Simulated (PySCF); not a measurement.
Single-point calculation of NoOF (charge −1)

The run: single-point calculation of NoOF (No(O)(F)-), charge −1. Method and program: RKS PBE0, No Stuttgart RSC 1997 with ECP60, O def2-SVP, F def2-SVP; non-relativistic Hamiltonian with a scalar-relativistic core potential; density fitting (PySCF 2.14.0).

It belongs to a series of runs on one base structure; here: finer grid at the relaxed geometry.

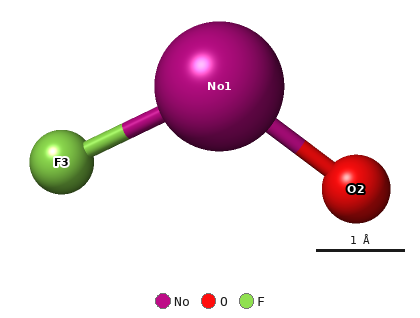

Fig. 1: The structure as given in the input (ball-and-stick view, seen at a tilt; atoms are numbered from 1 in the order of the input). Sticks mark near contacts. Bond lengths as drawn: F–No 2.13 Å and No–O 1.96 Å.

### The input
```python
mol = gto.M(atom='''
No    -0.00311     0.00000    -0.29421
O      1.62573     0.00000     0.79539
F     -1.78428     0.00000     0.87542''',
    basis={'No': 'Stuttgart RSC 1997', 'O': 'def2-SVP', 'F': 'def2-SVP'},
    ecp={'No': 'Stuttgart RSC 1997'},
    charge=-1, spin=0)
mf = dft.RKS(mol, xc='PBE0')
mf.grids.atom_grid = (75, 302)  # f atoms: at least (60, 302), unpruned
mf = mf.density_fit()  # No AutoAux, O def2-universal-JKFIT, F def2-universal-JKFIT
mf.conv_tol = 1e-09; mf.max_cycle = 55
mf.kernel(dm0)
```

The script is an equivalent of the set-up of the self-consistent field. The run itself was carried out by a driver, which started from the orbitals of the step before it where there was one and computed the further properties.

Machine: 2 threads of Arm Neoverse V2, 112 GiB of memory available, shared host.

Run as:
```bash
OMP_NUM_THREADS=2 python <driver script>
```

### Log
```
init E= -1123.22196140553
  HOMO = 0.0075476606556588  LUMO = 0.0496001403643523  gap/eV = 1.14431
cycle= 1 E= -1123.22196171047  delta_E= -3.05e-07  |g|= 0.00138  |ddm|= 0.00579
  HOMO = 0.00692301413245659  LUMO = 0.0495449235614993  gap/eV = 1.15980
cycle= 2 E= -1123.22195406803  delta_E= 7.64e-06  |g|= 0.00624  |ddm|= 0.00877
  HOMO = 0.0072909171788451  LUMO = 0.0495760029522314  gap/eV = 1.15064
cycle= 3 E= -1123.22196216129  delta_E= -8.09e-06  |g|= 0.000811  |ddm|= 0.00595
  HOMO = 0.00734080053849552  LUMO = 0.0495870467634055  gap/eV = 1.14958
cycle= 4 E= -1123.22196223789  delta_E= -7.66e-08  |g|= 0.000468  |ddm|= 0.00138
  HOMO = 0.00735139735903494  LUMO = 0.0495923119497899  gap/eV = 1.14943
cycle= 5 E= -1123.22196225327  delta_E= -1.54e-08  |g|= 7.08e-05  |ddm|= 0.000256
  HOMO = 0.00735706841158263  LUMO = 0.0496004489459232  gap/eV = 1.14950
cycle= 6 E= -1123.22196225713  delta_E= -3.87e-09  |g|= 6.29e-05  |ddm|= 0.000367
  HOMO = 0.00735937417491442  LUMO = 0.0496037643099906  gap/eV = 1.14953
cycle= 7 E= -1123.22196225792  delta_E= -7.86e-10  |g|= 4.27e-05  |ddm|= 0.000141
  HOMO = 0.0073625112797079  LUMO = 0.0496069384853673  gap/eV = 1.14953
cycle= 8 E= -1123.22196225822  delta_E= -3.07e-10  |g|= 4.36e-06  |ddm|= 0.000117
  HOMO = 0.00736384889639773  LUMO = 0.0496074067466694  gap/eV = 1.14951
```

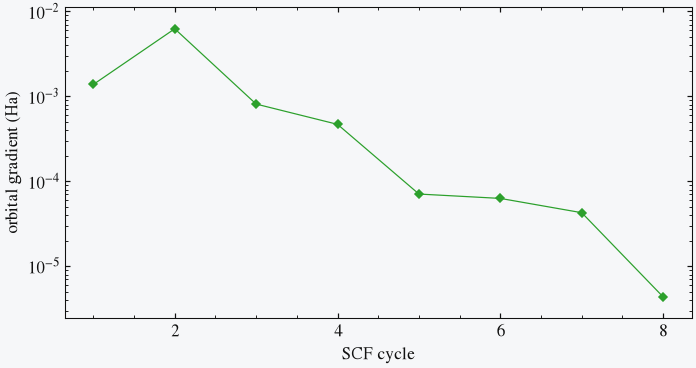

Fig. 2: Convergence of the self-consistent field: orbital gradient against the SCF cycle. The residual comes down, with one marked jump up, by a factor of about 5, at step 2.

```
Extra cycle  E= -1123.2219622582  delta_E= 2.71e-11  |g|= 1.63e-05  |ddm|= 2.11e-05
converged SCF energy = -1123.2219622582
```

### Key numbers

- outcome: converged
- total energy: −1123.221962 hartree
- HOMO: 0.20 eV
- LUMO: 1.35 eV
- largest force (length of the vector): 0.006 eV/Å
- wall time: 20 s (CPU time 40 s)
- peak memory: 0.95 GiB

### Notes

The highest filled orbital lies above zero: either the extra electron isn't bound at this level, or the self-interaction error of the functional lifts the level.
